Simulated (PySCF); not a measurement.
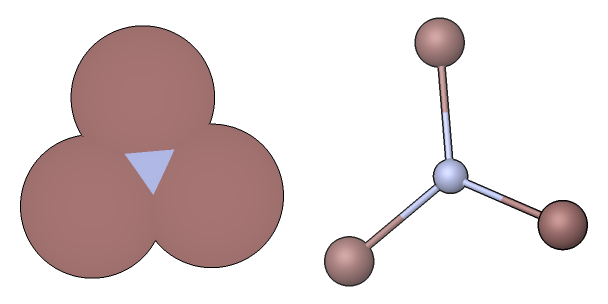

The picture comes from a calculation with PySCF.

The same structure drawn twice, from different directions. Colours: nitrogen light blue, indium brown.

Describe the molecule.

It has 4 atoms: 3 indium and 1 nitrogen (In3N). This geometry has D3h symmetry. All atoms lie on one plane. Coordination: 1 N trigonal planar.

Cost: the PySCF run behind this (4 atoms in its input) took 69 s (wall time) on 8 threads (processor not recorded).
